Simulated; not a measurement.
# honeycomb BAs 5 layers: electron bands

Honeycomb BAs 5 layers, with a = 3.370 Å in the plane. The bands below were taken from a PBE calculation by the program (a plane-wave cutoff of 420 eV and 18 × 18 × 1 k-points). Zero is the top of the valence band.

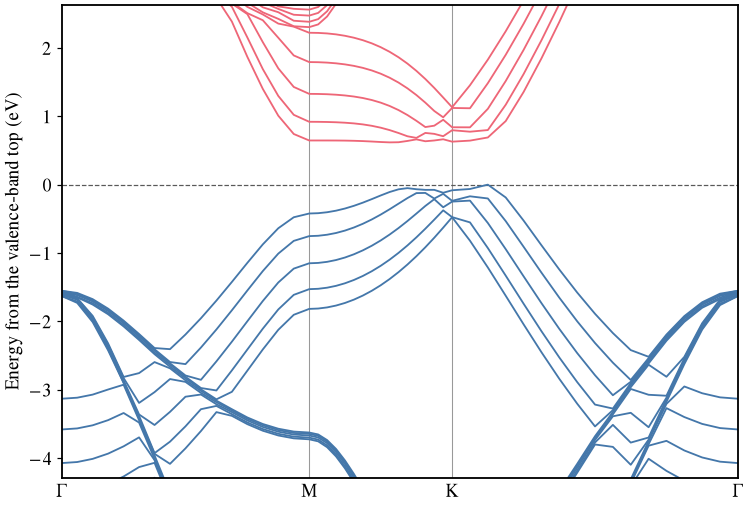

Along this path the valence-band top lies between K and Γ (about 12 % of the way from K) and the conduction-band bottom between K and M (about 44 % of the way from K). The gap between them is 0.62 eV and indirect; the smallest vertical gap is 0.69 eV, between K and M (about 38 % of the way from K). Another minimum, at K, lies only 11 meV higher. PBE as a rule gives too small a gap, so the measured one is probably larger. The run leaves out spin–orbit coupling, which splits some of these bands by up to a few tenths of an eV.

| point | highest filled (eV) | lowest empty (eV) | difference (eV) |
| --- | --- | --- | --- |
| Γ | −1.55 | 3.59 | 5.14 |
| M | −0.42 | 0.65 | 1.07 |
| K | −0.08 | 0.63 | 0.71 |

Some of these levels lie outside the frame of the plot.

Run time: 40 s on 4 threads of Arm Neoverse V2, shared host (SCF, bands and DOS, PBE-D3(BJ), BAs, 10 atoms, k-mesh 18×18×1, cutoff 420 eV).
